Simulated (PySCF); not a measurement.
**C2H8OSSi (SMILES [SiH3]OCCS): levels of theory compared**

Wanted: a comparison of 4 runs (HF/3-21G, B3LYP/6-31G*, CAM-B3LYP/6-31+G*, TPSSh/def2-SVPD) of C2H8OSSi. 

Program for the calculation: PySCF 2.14.0.

## (1) The system as given

C2H8OSSi: 13 atoms, total charge 0, spin state singlet. As SMILES, `[SiH3]OCCS`. The shape is that of a PBE0-D4/def2-TZVP optimisation. This is one conformer, not always the lowest.

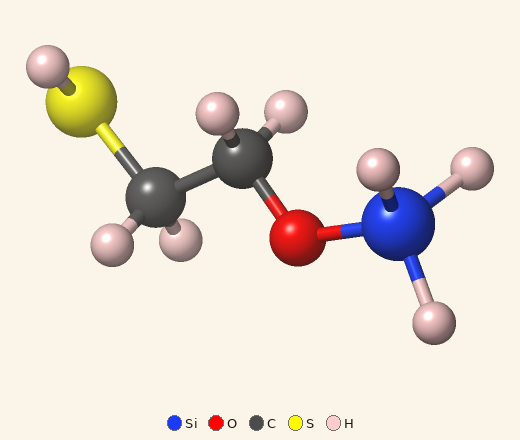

Viewed from a chosen angle; silicon blue, oxygen red, carbon dark grey, sulfur yellow, hydrogen pink.

## (2) Energy and gradient at HF/3-21G (run 1)

Input file geometry.xyz:

```xyz
13
C2H8OSSi
Si    -1.877700    -0.341700     1.391400
O     -0.629300    -0.705800     0.384300
C      0.305100     0.259900    -0.048600
C      1.311100    -0.414100    -0.954100
S      2.594700     0.718700    -1.528800
H     -1.373000     0.188000     2.688600
H     -2.761000     0.691200     0.781400
H     -2.625800    -1.601500     1.602900
H      0.824600     0.713400     0.804600
H     -0.202900     1.067100    -0.593700
H      0.811200    -0.887600    -1.799900
H      1.837200    -1.196600    -0.403200
H      1.806200     1.474400    -2.310200
```

Input file job.py:

```python
# [SiH3]OCCS
from pyscf import gto, scf

system = gto.M(
    atom='geometry.xyz',
    verbose=4,
    max_memory=1860,
    charge=0,
    basis='3-21g',
)

mf = scf.RHF(system)
mf.conv_tol = 1e-10
mf.kernel()
if not mf.converged:
    mf = mf.newton().run(mf.mo_coeff, mf.mo_occ)

etot = mf.e_tot
print(f'total energy: {etot:.8f} hartree')
grad = mf.nuc_grad_method().kernel()
dip = mf.dip_moment()
pop, q = mf.mulliken_pop()
```

The run is started by

```console
$ OMP_NUM_THREADS=1 python job.py
```

Output:

```text
PySCF version 2.14.0

[... 67 lines left out ...]
converged SCF energy = -837.363776092006
total energy: -837.36377609 hartree
[... 11 lines left out ...]
Dipole moment(X, Y, Z, Debye): -1.75635,  0.85864,  0.20990
[... 44 lines left out ...]
pop of  4 S 4s            0.89874
pop of  4 S 2px           1.96160
pop of  4 S 2py           1.96199
pop of  4 S 2pz           1.96495
pop of  4 S 3px           0.78446
pop of  4 S 3py           0.77817
pop of  4 S 3pz           0.86769
pop of  4 S 4px           0.52077
pop of  4 S 4py           0.50242
pop of  4 S 4pz           0.71763
pop of  5 H 1s            0.43085
pop of  5 H 2s            0.80476
pop of  6 H 1s            0.43089
pop of  6 H 2s            0.80687
pop of  7 H 1s            0.43134
pop of  7 H 2s            0.78416
pop of  8 H 1s            0.47947
pop of  8 H 2s            0.31298
pop of  9 H 1s            0.48176
pop of  9 H 2s            0.33192
pop of  10 H 1s           0.46234
pop of  10 H 2s           0.26861
pop of  11 H 1s           0.46001
pop of  11 H 2s           0.26274
pop of  12 H 1s           0.44199
pop of  12 H 2s           0.49113
 ** Mulliken atomic charges  **
charge of    0Si =      1.19746
charge of    1O =     -0.84524
charge of    2C =     -0.01539
charge of    3C =     -0.73980
charge of    4S =      0.08479
charge of    5H =     -0.23561
charge of    6H =     -0.23776
charge of    7H =     -0.21550
charge of    8H =      0.20755
charge of    9H =      0.18633
charge of   10H =      0.26905
charge of   11H =      0.27725
charge of   12H =      0.06688
```

Run time: 6.3 s. Hardware: 1 thread of Intel Xeon at 2.50GHz (Skylake/Cascade Lake), shared host; peak memory 0.14 GiB.

## (3) Energy and forces at B3LYP/6-31G(d) (Cartesian functions) (run 2)

Input file job.py:

```python
from pyscf import gto, dft

mol = gto.M(
    atom='''
Si    -1.877700    -0.341700     1.391400
O     -0.629300    -0.705800     0.384300
C      0.305100     0.259900    -0.048600
C      1.311100    -0.414100    -0.954100
S      2.594700     0.718700    -1.528800
H     -1.373000     0.188000     2.688600
H     -2.761000     0.691200     0.781400
H     -2.625800    -1.601500     1.602900
H      0.824600     0.713400     0.804600
H     -0.202900     1.067100    -0.593700
H      0.811200    -0.887600    -1.799900
H      1.837200    -1.196600    -0.403200
H      1.806200     1.474400    -2.310200
''',
    max_memory=1860,
    verbose=4,
    spin=0,
    basis='6-31g*',
    cart=True,
)

myscf = dft.RKS(mol, xc='b3lyp')
myscf.grids.level = 5
myscf.conv_tol = 1e-10
myscf.kernel()
if not myscf.converged:
    myscf = myscf.newton().run(myscf.mo_coeff, myscf.mo_occ)

e_final = myscf.e_tot
print('E(%s) = %.9f' % ('B3LYP', e_final))
grad = myscf.nuc_grad_method().kernel()
myscf.analyze()
```

The run is started by

```console
$ OMP_NUM_THREADS=1 python job.py
```

Output:

```text
PySCF version 2.14.0

[... 104 lines left out ...]
DFT Exchange-Correlation Energy =      -69.124482255619540
[... 10 lines left out ...]
MO #9   energy= -5.8967626686778   occ= 2
[... 8 lines left out ...]
MO #18  energy= -0.555722532823707 occ= 2
[... 8 lines left out ...]
MO #27  energy= -0.317104538936252 occ= 2
[... 8 lines left out ...]
MO #36  energy= 0.130757179514988  occ= 0
[... 8 lines left out ...]
MO #45  energy= 0.341410528827229  occ= 0
[... 8 lines left out ...]
MO #54  energy= 0.60727768153227   occ= 0
[... 8 lines left out ...]
MO #63  energy= 0.84327932079793   occ= 0
[... 8 lines left out ...]
MO #72  energy= 1.11833898987794   occ= 0
[... 8 lines left out ...]
MO #81  energy= 1.71977421134163   occ= 0
[... 8 lines left out ...]
MO #90  energy= 2.32368876852231   occ= 0
[... 8 lines left out ...]
MO #99  energy= 4.39248147592581   occ= 0
[... 76 lines left out ...]
pop of  4  S 4px          0.00413
pop of  4  S 4py          0.01127
pop of  4  S 4pz          0.00827
pop of  4  S 3dxx         0.00188
pop of  4  S 3dxy         0.00881
pop of  4  S 3dxz         0.00625
pop of  4  S 3dyy         0.00069
pop of  4  S 3dyz         0.00438
pop of  4  S 3dzz         0.00127
pop of  5  H 1s           1.11714
pop of  5  H 2s           0.00315
pop of  6  H 1s           1.11836
pop of  6  H 2s           0.00313
pop of  7  H 1s           1.09278
pop of  7  H 2s           0.00268
pop of  8  H 1s           0.89489
pop of  8  H 2s           0.00835
pop of  9  H 1s           0.90544
pop of  9  H 2s           0.00764
pop of  10  H 1s          0.87458
pop of  10  H 2s          0.00915
pop of  11  H 1s          0.86694
pop of  11  H 2s          0.00897
pop of  12  H 1s          0.91720
pop of  12  H 2s          0.00789
 ** Mulliken atomic charges  **
charge of    0Si =      0.72556
charge of    1O =     -0.61106
charge of    2C =      0.03340
charge of    3C =     -0.23460
charge of    4S =     -0.07502
charge of    5H =     -0.12029
charge of    6H =     -0.12149
charge of    7H =     -0.09546
charge of    8H =      0.09676
charge of    9H =      0.08692
charge of   10H =      0.11627
charge of   11H =      0.12409
charge of   12H =      0.07491
Dipole moment(X, Y, Z, Debye): -1.18033,  0.50094, -0.04677
```

Run time: 1.8 min. Hardware: 1 thread of Intel Xeon at 2.50GHz (Skylake/Cascade Lake), shared host; peak memory 0.98 GiB.

Run 3 isn't shown in full; the table further down has it.

## (4) Energy and forces at TPSSh/def2-SVPD (run 4)

Input file input.xyz:

```xyz
13

Si    -1.877700    -0.341700     1.391400
O     -0.629300    -0.705800     0.384300
C      0.305100     0.259900    -0.048600
C      1.311100    -0.414100    -0.954100
S      2.594700     0.718700    -1.528800
H     -1.373000     0.188000     2.688600
H     -2.761000     0.691200     0.781400
H     -2.625800    -1.601500     1.602900
H      0.824600     0.713400     0.804600
H     -0.202900     1.067100    -0.593700
H      0.811200    -0.887600    -1.799900
H      1.837200    -1.196600    -0.403200
H      1.806200     1.474400    -2.310200
```

Input file run.py:

```python
from pyscf import gto, dft

system = gto.M(
    atom='input.xyz',
    charge=0,
    max_memory=1860,
    verbose=4,
    basis='def2-svpd',
)

ks = dft.RKS(system, xc='tpssh')
ks.grids.level = 5
ks.conv_tol = 1e-10
ks.kernel()
if not ks.converged:
    ks = ks.newton().run(ks.mo_coeff, ks.mo_occ)

etot = ks.e_tot
print('E = %.10f Eh' % etot)
grad = ks.nuc_grad_method().kernel()
ks.analyze()
```

The run is started by

```console
$ OMP_NUM_THREADS=1 python run.py
```

Output:

```text
PySCF version 2.14.0

[... 106 lines left out ...]
MO #2   energy= -66.0103597751525  occ= 2
[... 15 lines left out ...]
MO #18  energy= -0.540369078015239 occ= 2
[... 15 lines left out ...]
MO #34  energy= 0.0379459112417705 occ= 0
[... 15 lines left out ...]
MO #50  energy= 0.163634584710241  occ= 0
[... 15 lines left out ...]
MO #66  energy= 0.310441858382101  occ= 0
[... 15 lines left out ...]
MO #82  energy= 0.417725924273987  occ= 0
[... 15 lines left out ...]
MO #98  energy= 0.616402776653912  occ= 0
[... 15 lines left out ...]
MO #114 energy= 0.917571278708468  occ= 0
[... 15 lines left out ...]
MO #130 energy= 1.2278317111966    occ= 0
[... 15 lines left out ...]
MO #146 energy= 1.81849761751193   occ= 0
[... 15 lines left out ...]
MO #162 energy= 2.30168694869861   occ= 0
[... 15 lines left out ...]
MO #178 energy= 3.52657891122822   occ= 0
[... 155 lines left out ...]
pop of  9 H 3pz           0.00071
pop of  10 H 1s           0.87711
pop of  10 H 2s           0.00767
pop of  10 H 2px          0.00059
pop of  10 H 2py          0.00064
pop of  10 H 2pz          0.00094
pop of  10 H 3px          0.00084
pop of  10 H 3py          0.00055
pop of  10 H 3pz          0.00054
pop of  11 H 1s           0.86986
pop of  11 H 2s           0.00791
pop of  11 H 2px          0.00052
pop of  11 H 2py          0.00090
pop of  11 H 2pz          0.00038
pop of  11 H 3px          0.00099
pop of  11 H 3py          0.00029
pop of  11 H 3pz          0.00064
pop of  12 H 1s           0.90475
pop of  12 H 2s           0.01298
pop of  12 H 2px          0.00117
pop of  12 H 2py          0.00248
pop of  12 H 2pz          0.00322
pop of  12 H 3px          0.00154
pop of  12 H 3py          0.00054
pop of  12 H 3pz          0.00051
 ** Mulliken atomic charges  **
charge of    0Si =      0.78048
charge of    1O =     -0.60708
charge of    2C =      0.04117
charge of    3C =     -0.21860
charge of    4S =     -0.07822
charge of    5H =     -0.13650
charge of    6H =     -0.13757
charge of    7H =     -0.11148
charge of    8H =      0.08681
charge of    9H =      0.07856
charge of   10H =      0.11111
charge of   11H =      0.11849
charge of   12H =      0.07281
Dipole moment(X, Y, Z, Debye): -1.01339,  0.36584, -0.02089
```

It took 7 min on 1 thread of Intel Xeon at 2.50GHz (Skylake/Cascade Lake), shared host; peak memory 2.4 GiB.

## (5) All runs side by side

```
run                                    level  Cartesian functions  integration grid  energy (Eh)  dipole moment (D)  HOMO energy (eV)  LUMO energy (eV)  wall time
  1                                 HF/3-21G                   no                 –  -837.363776               1.97            -10.03              4.23      6.3 s
  2       B3LYP/6-31G* (Cartesian functions)                  yes                 5  -843.949099               1.28             -6.65              0.29    1.8 min
  3  CAM-B3LYP/6-31+G* (spherical functions)                   no                 5  -843.851583               1.33             -8.41              0.62    4.5 min
  4                          TPSSh/def2-SVPD                   no                 5  -843.686434               1.08             -6.45             -0.30      7 min
```

## (6) Outcome

```
                       quantity          value
            run 4: total energy  -843.68643 Eh
           run 4: dipole moment         1.08 D
             run 4: HOMO energy       -6.45 eV
             run 4: LUMO energy       -0.30 eV
           run 4: HOMO–LUMO gap        6.15 eV
run 4: largest force on an atom     1.145 eV/Å
```

The dipole moment (its size) runs from 1.08 D (TPSSh/def2-SVPD) to 1.97 D (HF/3-21G). The two ends differ in method and basis. The HOMO–LUMO gap runs from 6.15 eV (TPSSh/def2-SVPD) to 14.26 eV (HF/3-21G). Totals of different functionals can't be ranked against each other. All runs together took 13 min, the longest 7 min.
